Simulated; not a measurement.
# TiGe2As4 monolayer in a perpendicular field

Wanted: the out-of-plane response of the TiGe2As4 monolayer. A positive field points along +c.

Calculated with an electronic-structure code; plane-wave DFT, PBE-D3(BJ), built-in PAW (set soft_1); PAW set soft_1.

### 1. The structure

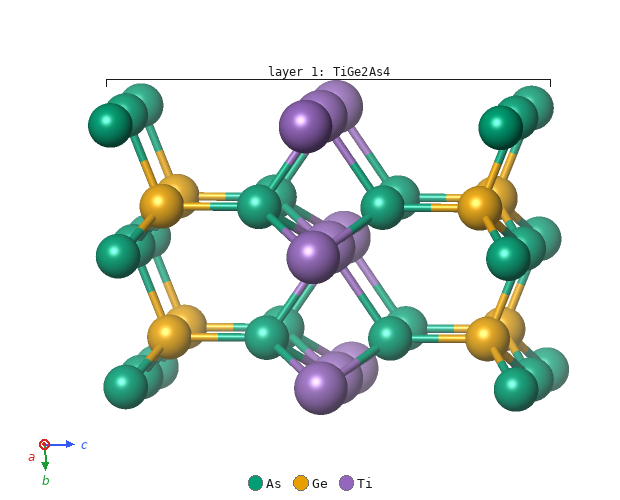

The starting structure, seen from the side, with the c axis across the page (arsenic teal, germanium orange, titanium purple). 2×2×1 cells are drawn. Bonds to atoms that aren't drawn are left out. Some periodic images of atoms are drawn too.

The cell holds 7 atoms: 4 As, 2 Ge and 1 Ti. Cell: a = 3.730 Å, b = 3.730 Å, c = 49.615 Å, α = 90.0°, β = 90.0°, γ = 120.0°. Vacuum lies along c.

### 2. Relaxing the slab

The starting cell is a guess, so the in-plane lattice and the atoms are relaxed first, with the slab cut off from its images along the normal.

Contents of input.yaml:

```yaml
crystal:
  lattice:
    - [3.73, 0.0, 0.0]
    - [-1.865, 3.2302747561, 0.0]
    - [0.0, 0.0, 49.6152118803]
  atoms:
    - { symbol: As, position: [0.0, 0.0, 0.4061254449] }
    - { symbol: Ge, position: [0.3333333333, 0.6666666667, 0.4235192767] }
    - { symbol: As, position: [0.3333333333, 0.6666666667, 0.4702791294] }
    - { symbol: Ti, position: [0.0, 0.0, 0.5] }
    - { symbol: As, position: [0.3333333333, 0.6666666667, 0.5297208706] }
    - { symbol: Ge, position: [0.3333333333, 0.6666666667, 0.5764807233] }
    - { symbol: As, position: [0.0, 0.0, 0.5938745551] }
  periodic: [true, true, false]
kpoints:
  mp_grid: { grid: [12, 12, 1] }
hamiltonian:
  xc: pbe
  dispersion: d3bj
  pseudopotentials: { kind: paw, paw: { folder: soft_1 } }
scf:
  occupations: { method: fermi_dirac, width: 0.05 }
  convergence: { dr2_threshold: 1.0e-09 }
relax:
  f_tol: 0.004
  max_steps: 90
  cell: {}
output:
  write_potential: true
  write_density: true
  volumetric_format: npy
```

The run is started by

```
$ dft run input.yaml --threads 4 --pin off --max-ram 6144MiB --backend cpu --events-out ev --progress --plain --runs-dir out
```

Numbers of over 12 decimals in the logs are rounded to 6 here.

What it wrote:

```text
Warning: relax.cell: scf.convergence.dr2_threshold = 1e-9 eV is looser than the 1.87628621054e-10 eV advised for a relaxation that steers and ends on the stress (1e-10 eV for each atom of the cell: 7, times the square of relax.cell.stress_2d_tol = 0.05 N/m over 19.3 Å (the atoms' height at the walk's start and 5 Å past either face), 2.589e-2 GPa, over a crystal's default 0.05). What an SCF threshold leaves in a stress goes as its square root, and in the free energy as the threshold itself, and one threshold admits the most on a small cell: [figures from the program's tests cut] Set scf.convergence.dr2_threshold to 1.87628621054e-10 eV or tighter. [rest of the remark cut]
Engine: dft, aarch64-unknown-linux-gnu
Pseudopotentials: kind: paw
Pseudopotential: As, paw, valence charge 15, recommended cutoff 420 eV (normal), soft_1/As.paw
Pseudopotential: Ge, paw, valence charge 14, recommended cutoff 420 eV (normal), soft_1/Ge.paw
Pseudopotential: Ti, paw, valence charge 12, recommended cutoff 420 eV (normal), soft_1/Ti.paw
Functional definition: PBE
  parameter kappa = 0.804
  parameter beta = 0.066725
  exchange = pbe_x(kappa = kappa, mu = beta*pi^2/3)
  correlation = pbe_c(beta = beta)
Crystal: 7 atoms, lattice volume = 597.810 Å³
Basis set: ecut = 420 eV, 11733 PW (Γ), exchange–correlation on 50×50×720 points (8 copies of the dense FFT grid, shifted against one another)
Bands: 60, of which v1, the nominal top of the filled ones, is band 50 counted from 1 (49 counted from 0)
Symmetry: 12 space group operations
Space group: P-6m2 (ITA 187), of the structure as read, at distance tolerance 8.4e-5 Å
k-points: 19 of 144 (time reversal used)
Non-local potential: As, projectors of the file, l = 0: 2, l = 1: 2, l = 2: 3, l = 3: 1
Non-local potential: Ge, projectors of the file, l = 0: 2, l = 1: 2, l = 2: 3, l = 3: 1
Non-local potential: Ti, projectors of the file, l = 0: 3, l = 1: 2, l = 2: 3, l = 3: 1
PAW form: soft (Blöchl's): semilocal exchange-correlation on the pseudo side does not see the compensation charge
PAW one-centre angular grid: As, 590 points (default); XC on 64 Gauss nodes
PAW one-centre angular grid: Ge, 590 points (default); XC on 64 Gauss nodes
PAW one-centre angular grid: Ti, 590 points (default); XC on 64 Gauss nodes
Initial density: superposition of atomic densities (neutral atoms: chi_scale 0, normalization atom)
Initial wavefunctions: pseudopotential atomic-orbital guess
Functional: x = pbe(κ = 0.804, μ = 0.219515), c = pbe(β = 0.066725)
SCF iter   1: F=—  HF=-30517.616135 eV  |F-HF|=—  |Δ(HF+E_count)|=         —  Δρ=1.98e-2  dr2=5.74e0  ethr=3.10e-3  ⟨swp⟩=10.4  Hψ=5387  notcnv=0  defer=12
preconditioner: auto → LDOS  [metal: Δε(μ)=0.046 eV  Ē_g=8.241 eV  σ=0.050 eV  W_gap=0.22  n_scr=84 (ndim 8)  ℏωp=8.6 eV  f_vac=0.734  D(μ)=2.54/eV (n_scr^D=12)  β→1.0]
SCF iter   2: F=—  HF=-30516.997633 eV  |F-HF|=—  |Δ(HF+E_count)|=   6.19e-1  Δρ=8.43e-3  dr2=9.55e-1  ethr=3.10e-3  ⟨swp⟩=4.5  Hψ=2430  notcnv=0  defer=44
SCF iter   3: F=—  HF=-30516.963580 eV  |F-HF|=—  |Δ(HF+E_count)|=   3.41e-2  Δρ=5.21e-3  dr2=9.26e-1  ethr=9.55e-4  ⟨swp⟩=4.5  Hψ=2649  notcnv=0  defer=51
SCF iter   4: F=—  HF=-30516.766059 eV  |F-HF|=—  |Δ(HF+E_count)|=   1.98e-1  Δρ=1.41e-3  dr2=3.16e-2  ethr=9.26e-4  ⟨swp⟩=4.2  Hψ=1808  notcnv=0  defer=51
SCF iter   5: F=—  HF=-30516.760890 eV  |F-HF|=—  |Δ(HF+E_count)|=   5.17e-3  Δρ=4.50e-4  dr2=9.85e-4  ethr=3.16e-5  ⟨swp⟩=3.4  Hψ=2220  notcnv=0  defer=44
SCF iter   6: F=—  HF=-30516.761666 eV  |F-HF|=—  |Δ(HF+E_count)|=   7.76e-4  Δρ=1.78e-4  dr2=3.60e-4  ethr=9.85e-7  ⟨swp⟩=3.3  Hψ=2222  notcnv=0  defer=44
SCF iter   7: F=—  HF=-30516.761728 eV  |F-HF|=—  |Δ(HF+E_count)|=   6.17e-5  Δρ=5.08e-5  dr2=2.05e-5  ethr=3.60e-7  ⟨swp⟩=2.6  Hψ=1460  notcnv=0  defer=44
SCF iter   8: F=—  HF=-30516.761720 eV  |F-HF|=—  |Δ(HF+E_count)|=   8.24e-6  Δρ=1.05e-5  dr2=5.50e-7  ethr=2.05e-8  ⟨swp⟩=3.4  Hψ=2138  notcnv=0  defer=44
SCF iter   9: F=—  HF=-30516.761743 eV  |F-HF|=—  |Δ(HF+E_count)|=   2.32e-5  Δρ=3.82e-6  dr2=9.70e-8  ethr=5.50e-10  ⟨swp⟩=2.9  Hψ=2275  notcnv=0  defer=44
SCF iter  10: F=—  HF=-30516.761743 eV  |F-HF|=—  |Δ(HF+E_count)|=   2.36e-7  Δρ=9.44e-7  dr2=6.25e-9  ethr=9.70e-11  ⟨swp⟩=3.7  Hψ=2125  notcnv=0  defer=44
SCF iter  11: F=-30516.761743 eV  HF=-30516.761743 eV  |F-HF|=5.48e-9  |Δ(HF+E_count)|=   2.75e-8  Δρ=3.30e-7  dr2=9.15e-10  ethr=1.00e-12  ⟨swp⟩=11.6  Hψ=8308  notcnv=0
SCF 1 converged in 11 iterations: F = -30516.761743 eV  dr2 = 9.15e-10
  greatest PAW one-centre occupation: 0.999 electrons in one spin orbital (limit 2), on the As atom at site 0 (counted from 0), in its partial waves of l = 2
relax step   1: F+E_penalty+E_count = -30516.76174326 eV  Δ(F+E_penalty+E_count) = +0.000e0 eV  max|allowed force component| = 2.849e0 eV/Å  Δτ_max = 0.0000 Å  P = +6.372 N/m  Ω = 597.810 Å³  fix = [c, alpha, beta]  reactions: c +0.000 N/m  (11 SCF iters, accepted)
Crystal: 7 atoms, lattice volume = 597.190 Å³
Initial density: handed on by an earlier stage of this run
Initial wavefunctions: those handed on with the density
iter 1 solved again at ethr=2.37e-4 eV; its pass at ethr=3.10e-3 eV (dr2=2.37e-1 eV) is discarded
SCF iter   1: F=—  HF=-30517.688109 eV  |F-HF|=—  |Δ(HF+E_count)|=         —  Δρ=5.79e-3  dr2=2.40e-1  ethr=2.37e-4  ⟨swp⟩=3.5  Hψ=5850  notcnv=0
preconditioner: auto → LDOS  [metal: Δε(μ)=0.029 eV  Ē_g=7.937 eV  σ=0.050 eV  W_gap=0.15  n_scr=84 (ndim 8)  ℏωp=8.6 eV  f_vac=0.731  D(μ)=0.97/eV (n_scr^D=8)  β→1.0]
SCF iter   2: F=—  HF=-30517.689147 eV  |F-HF|=—  |Δ(HF+E_count)|=   1.04e-3  Δρ=4.25e-3  dr2=2.28e-1  ethr=2.37e-4  ⟨swp⟩=5.8  Hψ=2854  notcnv=0
SCF iter   3: F=—  HF=-30517.639809 eV  |F-HF|=—  |Δ(HF+E_count)|=   4.93e-2  Δρ=1.61e-3  dr2=3.63e-2  ethr=2.28e-4  ⟨swp⟩=4.3  Hψ=2141  notcnv=0  defer=64
SCF iter   4: F=—  HF=-30517.634661 eV  |F-HF|=—  |Δ(HF+E_count)|=   5.15e-3  Δρ=2.95e-4  dr2=2.49e-3  ethr=3.63e-5  ⟨swp⟩=2.9  Hψ=1659  notcnv=0  defer=64
SCF iter   5: F=—  HF=-30517.634319 eV  |F-HF|=—  |Δ(HF+E_count)|=   3.43e-4  Δρ=1.48e-4  dr2=5.12e-4  ethr=2.49e-6  ⟨swp⟩=3.3  Hψ=1866  notcnv=0  defer=64
SCF iter   6: F=—  HF=-30517.634293 eV  |F-HF|=—  |Δ(HF+E_count)|=   2.57e-5  Δρ=6.24e-5  dr2=7.39e-5  ethr=5.12e-7  ⟨swp⟩=2.2  Hψ=1293  notcnv=0  defer=64
SCF iter   7: F=—  HF=-30517.634289 eV  |F-HF|=—  |Δ(HF+E_count)|=   3.78e-6  Δρ=1.74e-5  dr2=3.51e-6  ethr=7.39e-8  ⟨swp⟩=3.2  Hψ=1749  notcnv=0  defer=64
SCF iter   8: F=—  HF=-30517.634304 eV  |F-HF|=—  |Δ(HF+E_count)|=   1.48e-5  Δρ=5.02e-6  dr2=3.59e-7  ethr=3.51e-9  ⟨swp⟩=3.1  Hψ=2184  notcnv=0  defer=64
[...]
SCF iter   9: F=—  HF=-30517.747273 eV  |F-HF|=—  |Δ(HF+E_count)|=   3.50e-8  Δρ=6.00e-7  dr2=2.15e-9  ethr=3.30e-11  ⟨swp⟩=3.1  Hψ=1999  notcnv=0  defer=4
SCF iter  10: F=-30517.747273 eV  HF=-30517.747273 eV  |F-HF|=1.40e-9  |Δ(HF+E_count)|=   5.63e-9  Δρ=2.03e-7  dr2=2.64e-10  ethr=1.00e-12  ⟨swp⟩=10.4  Hψ=7557  notcnv=0
SCF 3 converged in 10 iterations: F = -30517.747273 eV  dr2 = 2.64e-10
relax step   3: F+E_penalty+E_count = -30517.74727282 eV  Δ(F+E_penalty+E_count) = -1.130e-1 eV  max|allowed force component| = 2.311e-1 eV/Å  Δτ_max = 0.1946 Å  P = +0.652 N/m  Ω = 592.402 Å³  energy of the carried Pulay correction = +3.366e-4 eV  fix = [c, alpha, beta]  reactions: c +0.000 N/m  (10 SCF iters, accepted)
[...]
relax step   4: F+E_penalty+E_count = -30517.75457001 eV  Δ(F+E_penalty+E_count) = -7.297e-3 eV  max|allowed force component| = 8.026e-2 eV/Å  Δτ_max = 0.0208 Å  P = +0.242 N/m  Ω = 597.333 Å³  energy of the carried Pulay correction = +2.957e-5 eV  fix = [c, alpha, beta]  reactions: c +0.000 N/m  (8 SCF iters, accepted)
[...]
relax step   5: F+E_penalty+E_count = -30517.75529860 eV  Δ(F+E_penalty+E_count) = -7.286e-4 eV  max|allowed force component| = 5.319e-3 eV/Å  Δτ_max = 0.0061 Å  P = +0.006 N/m  Ω = 599.458 Å³  energy of the carried Pulay correction = -1.020e-4 eV  fix = [c, alpha, beta]  reactions: c +0.000 N/m  (8 SCF iters, accepted)
[...]
relax step   6: F+E_penalty+E_count = -30517.75530194 eV  Δ(F+E_penalty+E_count) = -3.332e-6 eV  max|allowed force component| = 8.345e-3 eV/Å  Δτ_max = 0.0035 Å  P = +0.010 N/m  Ω = 599.320 Å³  energy of the carried Pulay correction = -9.342e-5 eV  fix = [c, alpha, beta]  (7 SCF iters, rejected (line search))
[...]
relax step   7: F+E_penalty+E_count = -30517.75531028 eV  Δ(F+E_penalty+E_count) = -1.167e-5 eV  max|allowed force component| = 3.645e-4 eV/Å  Δτ_max = 0.0017 Å  P = -0.001 N/m  Ω = 599.449 Å³  energy of the carried Pulay correction = -1.014e-4 eV  fix = [c, alpha, beta]  reactions: c -0.000 N/m  (6 SCF iters, accepted)
Initial wavefunctions: pseudopotential atomic-orbital guess (no wavefunctions were taken with the density)
iter 1 solved again at ethr=5.39e-7 eV; its pass at ethr=3.10e-3 eV (dr2=5.39e-4 eV) is discarded
SCF iter   1: F=—  HF=-30517.755085 eV  |F-HF|=—  |Δ(HF+E_count)|=         —  Δρ=1.18e-5  dr2=4.33e-8  ethr=5.39e-7  ⟨swp⟩=5.8  Hψ=8986  notcnv=0
eigensolver tolerance schedule: the retry pair's looser diagonalisation over-reported the residual by 12444.31 of it (diagonalisation noise at an unbounded share of the residual, at the tolerance the schedule requests for it); recorded, not acted on — ethr = c·dr2/N_el stays at c = 1.0e-1
SCF iter   2: F=—  HF=-30517.755396 eV  |F-HF|=—  |Δ(HF+E_count)|=   3.11e-4  Δρ=3.22e-6  dr2=7.54e-8  ethr=4.33e-11  ⟨swp⟩=5.5  Hψ=3964  notcnv=0
SCF iter   3: F=—  HF=-30517.755396 eV  |F-HF|=—  |Δ(HF+E_count)|=   1.48e-8  Δρ=1.13e-6  dr2=3.39e-8  ethr=4.33e-11  ⟨swp⟩=2.2  Hψ=2004  notcnv=0
SCF iter   4: F=—  HF=-30517.755394 eV  |F-HF|=—  |Δ(HF+E_count)|=   2.33e-6  Δρ=8.04e-7  dr2=8.47e-9  ethr=3.39e-11  ⟨swp⟩=3.0  Hψ=1538  notcnv=0
SCF iter   5: F=-30517.755396 eV  HF=-30517.755396 eV  |F-HF|=1.16e-7  |Δ(HF+E_count)|=   2.21e-6  Δρ=2.72e-7  dr2=6.59e-10  ethr=1.00e-12  ⟨swp⟩=13.6  Hψ=8926  notcnv=0
SCF 8 converged in 5 iterations: F = -30517.755396 eV  dr2 = 6.59e-10
relax step   8: F+E_penalty+E_count = -30517.75539589 eV  Δ(F+E_penalty+E_count) = -8.561e-5 eV  max|allowed force component| = 3.767e-4 eV/Å  Δτ_max = 0.0000 Å  P = -0.007 N/m  Ω = 599.449 Å³  fix = [c, alpha, beta]  reactions: c -0.000 N/m  stress off target by 7.33e-3 N/m on what of the cell is left free  SCF on the basis re-selected at this cell (its energy is not comparable with the rows above)  (5 SCF iters)
basis re-selected at this cell: Δ(F+E_penalty+E_count) = -8.561e-5 eV, ΔP = -0.006 N/m vs the last step (what re-selecting the basis moved, of the pressure what is left beyond the Pulay correction that the steps carried, after the strain that the cell walked since its last selection, with what the two solves' SCF thresholds leave and, on support functions, any second-order correction that the steps lacked; it is no m [...]
WARN: The input density's exchange-correlation potential varies sharply where the density is thin. Do not read a vacuum level from v_tot or v_xc, or from such a field of the output density. On a cell that repeats whose density bears no net charge and no dipole along the vacuum's axis use v_es (v_loc + v_h of the components); under efield.dipole_correction with no amplitude use v_es + v_field, which holds any external [...]
SCF converged after 5 iterations
Free energy (F): -30517.755396 eV
Harris-Foulkes:  -30517.755396 eV  (|F-HF|=1.16e-7)
Internal energy: -30517.745642 eV  (E = F + TS)
E sigma→0 (E₀):  -30517.750519 eV
Entropy (-TS):   -0.009754 eV (-1.393 meV/atom)
Fermi energy:    -5.050503 eV
--- Per-component energies (eV) ---
  E_band       = -2866.460384
  E_kinetic    = 854.830932
  E_local      = -636558.698416  (includes V_loc(G=0)·N_el)
  E_nonlocal   = -1076.097698
  E_hartree    = 317844.386771
  E_xc         = -540.576606
  E_vxc        = -569.871668  (∫ρ·V_xc dr)
  E_paw        = -13122.465979  (= ΣΔE_a)
  E_vpaw       = -1205.388967  (= ΣTr[D̂ρ^β])
  E_aug_tail   = -0.000077  (compensation charges beyond the density's cutoff)
  E_ewald      = 302083.169751
  E_disp       = -2.294319  (pairwise vdW)
  E_smearing   = -0.009754  (= −TS)
  E_closure    = 0.000000  (closes the sum)
  Σ components = -30517.755396   (vs F -30517.755396, Δ=0.00e0)
--- Forces (eV/Å), atoms counted from 1 ---
  atom   1  As     0.00000000    -0.00000000     0.00037674
  atom   2  Ge    -0.00000000    -0.00000000    -0.00000790
  atom   3  As    -0.00000000    -0.00000000     0.00027740
  atom   4  Ti    -0.00000000    -0.00000000    -0.00000000
  atom   5  As    -0.00000000    -0.00000000    -0.00027740
  atom   6  Ge    -0.00000000    -0.00000000     0.00000790
  atom   7  As     0.00000000     0.00000000    -0.00037674
  max |Σ_I F_I| component: 2.35e-16 eV/Å
--- 2D stress c σ (N/m, compression-positive) ---
       -0.007325      -0.000000       0.000000
       -0.000000      -0.007325       0.000000
        0.000000       0.000000      -0.000000
  P = ½ c Tr σ = -0.0073 N/m
--- Band table (eV; the first three rows and the last of 19) ---
  k-point 0: bands = [... 46 lower, -5.3610, -5.3610, -4.9993, -4.9993, -4.3227, -3.3033, -3.1816, -2.1712, ... 6 higher]
  k-point 1: bands = [... 46 lower, -5.6658, -5.5292, -5.1642, -5.1078, -4.2341, -2.7707, -2.7486, -2.2925, ... 6 higher]
  k-point 2: bands = [... 46 lower, -5.8453, -5.8112, -5.5130, -5.3635, -4.3293, -2.9332, -2.9218, -2.2798, ... 6 higher]
  k-point 18: bands = [... 46 lower, -7.3086, -7.3058, -6.4410, -5.7424, -4.1870, -3.7890, -3.6739, -3.0058, ... 6 higher]
  the weakly bound empty levels are not read free of the cell's end (no_gap_told)
--- Relaxed structure (7 steps of the walk, 6 accepted, 1 SCFs on fresh bases) ---
  F+E_penalty+E_count = -30517.75539589 eV   max|allowed force component| = 3.767e-4 eV/Å   (the final SCF, on the basis selected at the relaxed cell)
  cell:  # Å, volume = 599.4489 Å³
    - [3.735110, 2.836397402808542e-19, 0]
    - [-1.867555, 3.234700, 0]
    - [0, 0, 49.6152118803]
  atoms:
    - { symbol: As, position: [1.2398597569923446e-17, -5.135725556199064e-17, 0.398710] }
    - { symbol: Ge, position: [0.333333, 0.666667, 0.422019] }
    - { symbol: As, position: [0.333333, 0.666667, 0.470984] }
    - { symbol: Ti, position: [1.0573552618554962e-17, -5.135725556199064e-17, 0.5] }
    - { symbol: As, position: [0.333333, 0.666667, 0.529016] }
    - { symbol: Ge, position: [0.333333, 0.666667, 0.577981] }
    - { symbol: As, position: [8.748507667186534e-18, -5.135725556199064e-17, 0.601290] }
```

It took 2.7 min on 4 threads of Arm Neoverse V1, shared host; peak memory 1.4 GiB.

Relaxation path:

```
step  energy less that of the first step (eV)  largest force component (eV/Å)  volume (Å³)
   1                                   0.0000                          2.8487       597.81
   2                                  -0.8726                          0.6027       597.19
   3                                  -0.9855                          0.2311       592.40
   4                                  -0.9928                          0.0803       597.33
   5                                  -0.9936                          0.0053       599.46
   6                                  -0.9936                          0.0083       599.32
   7                                  -0.9936                          0.0004       599.45
  8*                                  -0.9937                          0.0004       599.45
```

Relaxation steps marked * repeat the geometry before them on a plane-wave basis chosen anew for their cell, so energy and pressure can jump there. Relaxation step 6 was tried and not accepted.

Forces are held to the 12 operations that the run works with; a distortion that breaks them can't arise in this run.

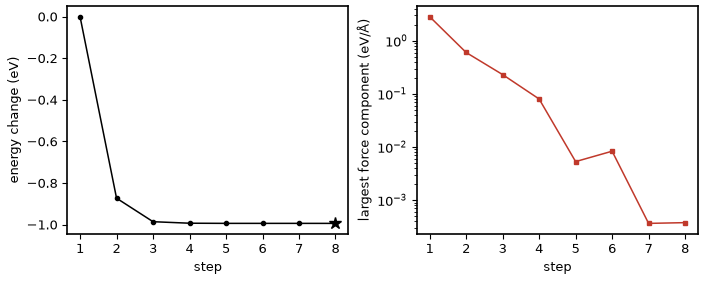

Energy and largest force along the relaxation. Stars mark steps on a basis chosen anew.

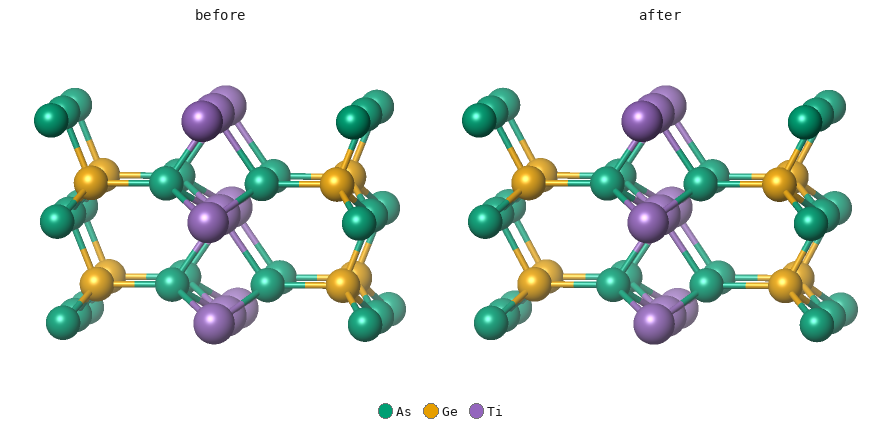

The structure before and after the relaxation, drawn at the same scale. Bonds to atoms that aren't drawn are left out.

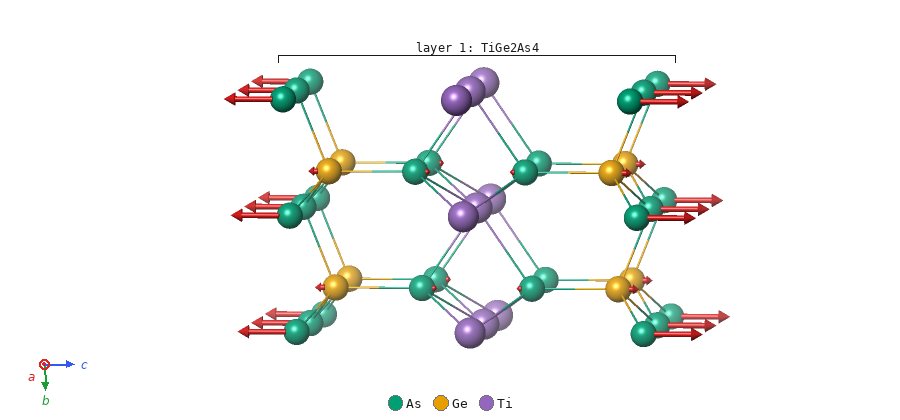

Displacements in the relaxation, exaggerated, measured against the changing cell; the longest in the cell stands for 0.37 Å. Bonds to atoms that aren't drawn are left out. 2×2×1 cells are drawn. Some periodic images of atoms are drawn too.

```
cell as run  before  after  change
      a (Å)   3.730  3.735  +0.1 %
      b (Å)   3.730  3.735  +0.1 %
```

The atoms that moved most (Å, along periodic axes as changes of fractional coordinates times the final cell, across vacuum about the mean position):

```
atom     dx     dy      dz  length
 As1  0.000  0.000  -0.368   0.368
 As7  0.000  0.000   0.368   0.368
 Ge6  0.000  0.000   0.074   0.074
 Ge2  0.000  0.000  -0.074   0.074
 As5  0.000  0.000  -0.035   0.035
 As3  0.000  0.000   0.035   0.035
```

The relaxed structure:

```cif
data_structure
_symmetry_space_group_name_H-M 'P 1'
_symmetry_Int_Tables_number 1
_cell_length_a 3.7351
_cell_length_b 3.7351
_cell_length_c 49.6152
_cell_angle_alpha 90.000
_cell_angle_beta 90.000
_cell_angle_gamma 120.000
_cell_volume 599.45
loop_
_atom_site_label
_atom_site_type_symbol
_atom_site_fract_x
_atom_site_fract_y
_atom_site_fract_z
_atom_site_occupancy
As1 As 0.00000 0.00000 0.39871 1
Ge2 Ge 0.33333 0.66667 0.42202 1
As3 As 0.33333 0.66667 0.47098 1
Ti4 Ti 0.00000 0.00000 0.50000 1
As5 As 0.33333 0.66667 0.52902 1
Ge6 Ge 0.33333 0.66667 0.57798 1
As7 As 0.00000 0.00000 0.60129 1
```

Numbers from this step:

```yaml
energy_at_zero_smearing: -30517.7505 eV
```

The lattice constant a goes from 3.730 to 3.735 Å.

[end of part 1 of 2]

[Logs are printed without paths, hosts, clocks, repeated set-up lines and the standing remarks that a program may print on its own settings, such as how far it seeks lower states.]

[Hosts, paths, dates, database ids (printed as entryN), source tags and the programs' standing remarks are cut or masked in the printed files.]

[Maps of the electrostatic potential energy from the program leave out the sawtooth potential of an applied field or a dipole correction, so their vacuum need not be flat; planar profiles and work functions include it.]
